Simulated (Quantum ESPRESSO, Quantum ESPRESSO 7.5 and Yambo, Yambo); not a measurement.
# PbO2 (1T monolayer): G0W0 on several meshes in Yambo

Wanted: mesh dependence of G0W0 for PbO2 (1T monolayer).

Calculated with Quantum ESPRESSO 7.5 and Yambo 5.3.0; PBE and many-body steps on it, plane waves.

## 1. Set-up

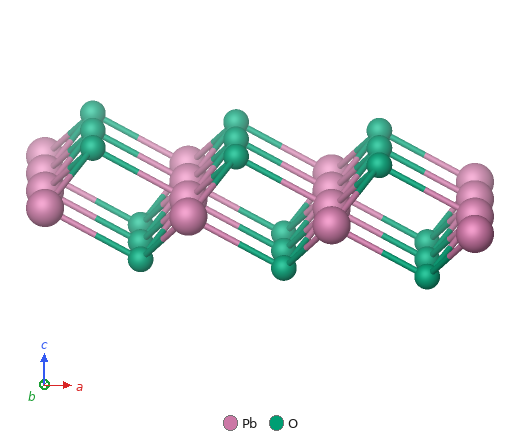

The starting structure, seen nearly edge on (lead pink, oxygen teal). 3×3×1 cells are drawn. Some periodic images of atoms are drawn too.

The cell holds 3 atoms: 1 Pb and 2 O. Cell: a = 3.418 Å, b = 3.418 Å, c = 14.000 Å, α = 90.0°, β = 90.0°, γ = 120.0°. Vacuum lies along c.

The structure was relaxed with PBE. The runs that relaxed it are not among those shown. Spin-orbit coupling is left out unless a step names it.

## 2. Empty states on the mesh, 9×9×1 mesh, 126 bands

This step: Quantum ESPRESSO 7.5; DFT, PBE, plane waves, norm-conserving pseudopotentials.

The sums over transitions need many empty states on a uniform mesh; this step solves for them.

The input, pw.in:

```
&control
  calculation = 'nscf'
  prefix = 'x'
  outdir = 'o'
  pseudo_dir = 'pseudo'
/
&system
  ibrav = 0
  nat = 3
  ntyp = 2
  ecutwfc = 72.0
  nbnd = 126
  force_symmorphic = .true.
/
&electrons
  conv_thr = 1e-9
  electron_maxstep = 80
  diago_full_acc = .true.
  diago_thr_init = 5e-6
/
ATOMIC_SPECIES
  Pb 207.2 Pb.upf
  O 15.999 O.upf
CELL_PARAMETERS angstrom
  3.4177735465 -0.0000000001 0.0000000000
  -1.7088867731 2.9598787157 0.0000000000
  0.0000000000 0.0000000000 14.0000000000
ATOMIC_POSITIONS crystal
  Pb 0.0000000000 0.0000000000 0.5000000000
  O 0.3333333333 0.6666666667 0.5761569020
  O 0.6666666667 0.3333333333 0.4238430980
K_POINTS automatic
  9 9 1 0 0 0
```

Command:

```sh
> OMP_NUM_THREADS=1 mpirun -n 4 pw.x -nk 4 -in pw.in > pw.out
```

Log:

```text
Program PWSCF v.7.5 starts

     This program is part of the open-source Quantum ESPRESSO suite
     for quantum simulation of materials; please cite
         "P. Giannozzi et al., J. Phys.:Condens. Matter 21 395502 (2009);
         "P. Giannozzi et al., J. Phys.:Condens. Matter 29 465901 (2017);
         "P. Giannozzi et al., J. Chem. Phys. 152 154105 (2020);
     in publications or presentations arising from this work. More details at

     Atomic positions and unit cell read from directory:
     o/x.save/

     Message from routine setup:
[...]
31.7163  32.3206  32.7127  32.9668  33.1525  33.2996  33.9281  34.4606
     [... 4 further rows ...]
    47.5740  47.6389  47.6801  47.8889  47.9853  48.5904  48.8657  48.9892
    48.9893  49.4139  49.6797  49.7785  50.2093  50.8226

          k = 0.0000 0.3849 0.0000 (  9869 PWs)   bands (ev):

     [... further k-points ...]

     highest occupied, lowest unoccupied level (ev):    -3.2667   -2.0222

     XML data file, pseudopotentials, collected wavefunctions

=------------------------------------------------------------------------------=
   JOB DONE.
=------------------------------------------------------------------------------=
```

It took 29 s on 4 MPI ranks of Arm Neoverse V2, shared host; peak memory 0.68 GiB; 2 min of CPU time.

Numbers from this step:

| Quantity | Value |
| --- | --- |
| gap | 1.245 eV |
| k of the valence top | 0.2222, 0.3333, 0 |
| k of the conduction bottom | 0, 0, 0 |
| least direct gap | 1.604 eV |
| k points computed | 12 |
| lowest point of the top converged band, above the valence top | 51.6768 eV |

On this mesh the gap is 1.245 eV.

The density comes from a self-consistent run that is not shown.

## 3. Conversion and set-up

This step: Yambo 5.3.0; conversion and set-up on PBE, plane waves, norm-conserving pseudopotentials.

The states are converted to the many-body program's format and the q mesh is built.

Command:

```sh
> (cd o/x.save; p2y > p2y.log; mv SAVE ../..); yambo > setup.log
```

Log:

```text
 Yambo, version 5.3.0

 [02] CORE Variables Setup
 =========================

  [02.01] Unit cells
  ==================

  Cell kind             :  HCP
  Atoms in the cell     :  Pb  O
  number of Pb atoms    :  1
  number of O  atoms    :  2

  List of atomic masses
  Mass of Pb    :  207.2000
  Mass of O     :  15.99900

  List of atomic coordinates    : [cc]
  Pb1       :   0.00000   0.00000  13.22808  order 1
  O1       : -0.13396E-09   3.7289       15.243      order 2
  O2       :   3.22933   1.86445  11.21326  order 3

[...]
K/Q-points units:
 rlu = crystal or reduced units; cc = cartesian coordinates; iku = interal k-units

 Q [ 1]         [rlu]:  0.000000  0.000000  0.000000
 Q [ 2]         [rlu]:  0.80102E-17  0.11111       0.0000
 Q [ 3]         [rlu]:  0.16020E-16  0.22222       0.0000
[...]
Q [ 8]         [rlu]:  0.111111  0.333333  0.000000
 Q [ 9]         [rlu]:  0.111111  0.444444  0.000000
 Q [10]         [rlu]:  0.222222  0.222222  0.000000
 Q [11]         [rlu]:  0.222222  0.333333  0.000000
 Q [12]         [rlu]:  0.333333  0.333333  0.000000

  [03.01] X indexes
  =================

   [03.01.01] Sigma indexes
   ========================

 [06] Game Over & Game summary
```

## 4. 9×9×1

G0W0 replaces the xc potential by the self-energy, built once from these orbitals. Only a window of levels is corrected, while the sums run over the empty bands that the input names.

This step: G0W0 on PBE, plane waves, norm-conserving pseudopotentials.

The input, gw2.in:

```
HF_and_locXC
gw0
dyson
ppa
em1d
rim_cut
rim_w
RandQpts= 3000000
RandGvec= 100 RL
CUTGeo= "slab z"
RandGvecW= 9 RL
EXXRLvcs= 72 Ry
VXCRLvcs= 288 Ry
Chimod= "HARTREE"
% BndsRnXp
 1 | 65 |
%
NGsBlkXp= 6.5 Ry
% LongDrXp
 1 | 1 | 0 |
%
% GbndRnge
 1 | 65 |
%
DysSolver= "n"
ExtendOut
PPAPntXp= 27.21138 eV
% QPkrange
 11 | 11 | 12 | 15 |
 1 | 1 | 12 | 15 |
%
```

Command:

```sh
> OMP_NUM_THREADS=1 mpirun -n 4 yambo -F gw2.in -J gw2 -C gw2 > gw2.log
```

Log:

```text
 Yambo, version 5.3.0

 [02] CORE Variables Setup
 =========================

  [... cell, symmetries and grids as in the set-up ...]

  [02.05] Energies & Occupations
  ==============================

  [X] === General ===
  [X] Electronic Temperature                        :  0.000000  0.000000 [eV K]
  [X] Bosonic    Temperature                        :  0.000000  0.000000 [eV K]
  [X] Finite Temperature mode                       : no
  [X] El. density                                   :  0.18358E+24 [cm-3]
  [X] Fermi Level                                   : -3.266667 [eV]

  [X] === Gaps and Widths ===
  [X] Conduction Band Min                           :  1.244515 [eV]
  [X] Valence Band Max                              :  0.000000 [eV]
  [X] Filled Bands                                  :  13
  [X] Empty Bands                                   :   14  126
  [X] Direct Gap                                    :  1.604166 [eV]
  [X] Direct Gap localized at k                     :  1
  [X] Indirect Gap                                  :  1.244515 [eV]
  [X] Indirect Gap between kpts                     :  11   1
  [X] Last valence band width                       :  0.359651 [eV]
  [X] 1st conduction band width                     :  2.437372 [eV]

 [03] Transferred momenta grid and indexing
 ==========================================

 IBZ Q-points                                      :  12
 BZ  Q-points                                      :   81

 K/Q-points units:
 rlu = crystal or reduced units; cc = cartesian coordinates; iku = interal k-units

 Q [ 1]         [rlu]:  0.000000  0.000000  0.000000
 Q [ 2]         [rlu]:  0.80102E-17  0.11111       0.0000
 Q [ 3]         [rlu]:  0.16020E-16  0.22222       0.0000
 Q [ 4]         [rlu]:  0.24031E-16  0.33333       0.0000
 Q [ 5]         [rlu]:  0.32041E-16  0.44444       0.0000
 Q [ 6]         [rlu]:  0.111111  0.111111  0.000000
 Q [ 7]         [rlu]:  0.111111  0.222222  0.000000
 Q [ 8]         [rlu]:  0.111111  0.333333  0.000000
 Q [ 9]         [rlu]:  0.111111  0.444444  0.000000
 Q [10]         [rlu]:  0.222222  0.222222  0.000000
 Q [11]         [rlu]:  0.222222  0.333333  0.000000
 Q [12]         [rlu]:  0.333333  0.333333  0.000000

 [04] Coloumb potential Random Integration (RIM)
 ===============================================

 Performing RIM of v_slab

  [04.01] RIM initialization
  ==========================

  * Diagonal components only detected *

  8 x (sBL volume)        :  0.025633 [a.u.]
  sBZ random points       :  3000000
  Points outside the sBZ  :  24000829
  RL volume               :  0.259536 [a.u.]
  Integrated volume       :  0.259527 [a.u.]

  [04.02] RIM integrals
  =====================

  Gamma point sphere radius             :  0.029307 [a.u.]
  Points outside the sphere             :  2398884
  [Int_sBZ(q=0) 1/q^2]*(Vol_sBZ)^(-1/3) =:  7.176830
                                 should be <:  7.795600

  Summary of Coulomb integrals for non-metallic bands |Q|[au] RIM/Bare

  Q [1] 0.100000E-4 0.920626 * Q [2] 0.124814 0.875729
  Q [6] 0.216185 0.976731 * Q [3] 0.249629 0.990875
  Q [7] 0.330228 1.005297 * Q [4] 0.374443 1.007433
  Q [10] 0.432370 1.007958 * Q [8] 0.450025 1.007828
  Q [5] 0.499257 1.007206 * Q [11] 0.544053 1.006530
  Q [9] 0.571971 1.006074 * Q [12] 0.648554 1.004970
  Non-periodic chartesian directions : none
  Optical renormalization            :  26.45617 [au]
  Polarizability dimension           : length

 [05] Coloumb potential CutOffslab
 =================================

 Cut directionsZ
 Slab Cutoff:Z
 Symmetry test passed : yes

 [06] Dipoles
 ============

  [06.01] Setup: observables and procedures
  =========================================

 [07] Dynamic Dielectric Matrix (PPA)
 ====================================

 [WR./gw2//ndb.pp]---------------------------------------------------------------
  Brillouin Zone Q/K grids (IBZ/BZ)                :   12   81   12   81
  RL vectors                                       :  12197 [WF]
[...]
BZ energy Double Grid                            : no
  BZ energy DbGd points                            : 0
  BZ Q point size factor                           : -1.000000
  X Optical Averaged directions                    : none

 [08] Local Exchange-Correlation + Non-Local Fock
 ================================================

 [VXC] Plane waves :   78893
 [EXS] Plane waves :   9893

 QP @ state[ 1 ] K range:  1  1
 QP @ state[ 1 ] b range:  12  15
 QP @ state[ 2 ] K range:  11  11
 QP @ state[ 2 ] b range:  12  15

 [xc] Functional : Perdew, Burke & Ernzerhof(X)+Perdew, Burke & Ernzerhof(C)
 [xc] LIBXC used to calculate xc functional
  PP Number of Atomic Species                      :  2
  NLCC RL compoments                               :   78893
  PP Number of Atomic Species                      :  2
  NLCC RL compoments                               :   78893

 [xc] E_xc :  -14.35109 [Ha]
      E_xc :  -28.70218 [Ry]

  Local XC kind (lXC) : Perdew, Burke & Ernzerhof(X)+Perdew, Burke & Ernzerhof(C)
  Non-Local XC kind (nlXC) : Hartree-Fock

  Corrections @ K [1] :  [eV]
 <12|nlXC|12> = -23.82030 -0.33928E-17 <12|lXC|12> = -19.84074 -0.37763E-15
 <13|nlXC|13> = -23.82030 -0.15847E-16 <13|lXC|13> = -19.84074 -0.38946E-29
 <14|nlXC|14> = -15.38952 -0.31236E-17 <14|lXC|14> = -16.80665  0.47204E-16
 <15|nlXC|15> = -8.004174  0.15843E-18 <15|lXC|15> = -11.22043 -0.87636E-28

  Corrections @ K [11] :  [eV]
 <12|nlXC|12> = -24.12073 -0.69124E-17 <12|lXC|12> = -19.26025 -0.37763E-15
 <13|nlXC|13> = -24.60992 -0.93463E-17 <13|lXC|13> = -19.49169 -0.18882E-15
 <14|nlXC|14> = -15.27601  0.14526E-17 <14|lXC|14> = -19.12774 -0.19472E-15
 <15|nlXC|15> = -8.383568  0.39119E-18 <15|lXC|15> = -12.93744 -0.24782E-15

 [09] Dyson equation: Newton solver
 ==================================

  [09.01] RIM-W interpolation
  ===========================

  [WARNING] RIM-W works only for 2D semiconductors with slab cutoff
  Found compatible q grid: 2D
  q_min[ 1 ]:  0.11111      0.40682E-11   0.0000     [rlu]
   0.111111  0.055556  0.000000 [iku]
  q_min[ 2 ]:  0.54961E-11  0.11111       0.0000     [rlu]
   0.92500E-11  0.11111       0.0000     [iku]
  G-vectors :   9
  G-vectors loaded:   61
  Number of interpolated frequencies:  2

  Evaluating coefficients q = 0
  Evaluating coefficients q = 0

  [09.02] RIM-W integrals
  =======================

  8 x (sBL volume)        :  0.025633 [a.u.]
  sBZ random points       :  3000000
  Points outside the sBZ  :  24000829
  RL volume               :  0.259536 [a.u.]
  Integrated volume       :  0.259527 [a.u.]

  [09.03] RIM integrals
  =====================

  Comparison between head Wc = W - v averages: < Wc > [au] RIM-W/RIM

   < -Wc [Q = 1] > 0.161193E-1 0.130602E-4 * < -Wc [Q = 2] > 0.004273 0.004173
   < -Wc [Q = 3] > 0.975478E-3 0.963033E-3 * < -Wc [Q = 4] > 0.355746E-3 0.352440E-3
   < -Wc [Q = 5] > 0.164491E-3 0.163432E-3 * < -Wc [Q = 6] > 0.001365 0.001345
   < -Wc [Q = 7] > 0.492933E-3 0.488195E-3 * < -Wc [Q = 8] > 0.219543E-3 0.218116E-3
   < -Wc [Q = 9] > 0.112935E-3 0.112437E-3 * < -Wc [Q = 10] > 0.245726E-3 0.244210E-3
   < -Wc [Q = 11] > 0.131346E-3 0.130814E-3 * < -Wc [Q = 12] > 0.795997E-4 0.793873E-4

  Comparison between head Wc = W - v averages: < Wc > [au] RIM-W/RIM

   < -Wc [G = 1,G`=0] > 0.161193E-1 0.130602E-4 * < -Wc [G = 2,G`=0] >-0.968678E-3  0.00000
   < -Wc [G = 3,G`=0] >-0.968707E-3  0.00000 * < -Wc [G = 4,G`=0] > 0.295082E-4  0.00000
   < -Wc [G = 5,G`=0] > 0.295113E-4  0.00000 * < -Wc [G = 6,G`=0] > 0.243729E-4  0.00000
   < -Wc [G = 7,G`=0] > 0.243671E-4  0.00000 * < -Wc [G = 8,G`=0] >-0.863591E-5  0.00000
   < -Wc [G = 9,G`=0] >-0.863552E-5  0.00000

 [10] G0W0 (W PPA)
 =================

 [  GW  ] Bands range     :    1   65
 [GW/PPA] G damping       :  0.100000 [eV]

 QP @ state[ 1 ] K range:  1  1
 QP @ state[ 1 ] b range:  12  15
 QP @ state[ 2 ] K range:  11  11
 QP @ state[ 2 ] b range:  12  15

  Sc/G bands                                       :    1   65
  Sc/G damping                                     :  0.100000 ev
  Sc bands terminator                              : no
  Sx RL components                                 :   9893

  QP @ state[ 1 ] K range                          :  1  1
  QP @ state[ 1 ] b range                          :  12  15
  QP @ state[ 2 ] K range                          :  11  11
  QP @ state[ 2 ] b range                          :  12  15
  GF energies kind                                 : Perdew, Burke & Ernzerhof(X)+Perdew, Burke & Ernzerhof(C)
  GF WF`s kind                                     : Perdew, Burke & Ernzerhof(X)+Perdew, Burke & Ernzerhof(C)
  Xs energies kind                                 : Perdew, Burke & Ernzerhof(X)+Perdew, Burke & Ernzerhof(C)
  Xs WF`s kind                                     : Perdew, Burke & Ernzerhof(X)+Perdew, Burke & Ernzerhof(C)

 [14] Game Over & Game summary
```

This step gave:

- G0W0 gap on the points computed: 2.620 eV
- starting gap on the mesh: 1.245 eV
- k of the valence top: 0.2222, 0.3333, 0
- k of the conduction bottom: 0, 0, 0
- least direct G0W0 gap on the computed points: 2.742 eV
- Z at the valence top: 0.7268
- Z at the conduction bottom: 0.7747

The gap on the mesh goes from 1.24 eV to 2.62 eV, a correction of +1.38 eV.

## 5. Empty states on the mesh, 6×6×1 mesh, 65 bands

This step: Quantum ESPRESSO 7.5; DFT, PBE, plane waves, norm-conserving pseudopotentials.

Edit pw.in of step 2 so:

```diff
@@ -11,3 +11,3 @@
   ecutwfc = 72.0
-  nbnd = 126
+  nbnd = 65
   force_symmorphic = .true.
@@ -32,2 +32,2 @@
 K_POINTS automatic
-  9 9 1 0 0 0
+  6 6 1 0 0 0
```

Command:

```sh
> OMP_NUM_THREADS=1 mpirun -n 4 pw.x -nk 4 -in pw.in > pw.out
```

Log:

```text
[banner, memory and clock lines left out]
Program PWSCF v.7.5 starts

     Atomic positions and unit cell read from directory:
     o/x.save/

     Message from routine setup:
     using ibrav=0 with symmetry is DISCOURAGED, use correct ibrav instead

     G-vector sticks info

     bravais-lattice index     =            0
     lattice parameter (alat)  =       6.4587  a.u.
     unit-cell volume          =     955.7446 (a.u.)^3
     number of atoms/cell      =            3
     number of atomic types    =            2
     number of electrons       =        26.00
[...]
4.8814   5.9112   7.2299   7.2299   8.0908   9.7585  12.6217  13.6608
[...]
27.7748

          k = 0.0000 0.1925 0.0000 (  9873 PWs)   bands (ev):

[...]
28.1974

          k = 0.0000 0.3849 0.0000 (  9869 PWs)   bands (ev):

[...]
23.8101  23.9496  25.0826  25.9111  26.1856  26.2187  26.6754  27.4064
    27.4787  27.6901  28.5110  29.2086  29.2773  29.3838  29.6120  29.8248
    30.0623

          k =-0.0000-0.5774 0.0000 (  9872 PWs)   bands (ev):

     [... further k-points ...]

     highest occupied, lowest unoccupied level (ev):    -3.2688   -2.0222

     XML data file, pseudopotentials, collected wavefunctions
```

The job ended after 9 s (4 MPI ranks; peak memory 0.5 GiB; 36 s of CPU time).

This step gave:

```yaml
gap: 1.247 eV
k_of_the_valence_top: 0.1667, 0.3333, 0
k_of_the_conduction_bottom: 0, 0, 0
least_direct_gap: 1.604 eV
k_points_computed: 7
lowest_point_of_the_top_converged_band_above_the_valence_top: 31.04 eV
```

On this mesh the gap is 1.247 eV.

[end of part 1 of 2]

[Paths, hosts, dates, memory and timing lines, banners, echoed tables and standing remarks are left out of the program output.]

[Logs are printed without paths, hosts, clocks, repeated set-up lines and the standing remarks that a program may print on its own settings, such as how far it seeks lower states.]

[Runs of the session that timed out or met a known fault of the program may be left out.]

[Hosts, paths, dates, database ids (printed as entryN), source tags and the programs' standing remarks are cut or masked in the printed files.]
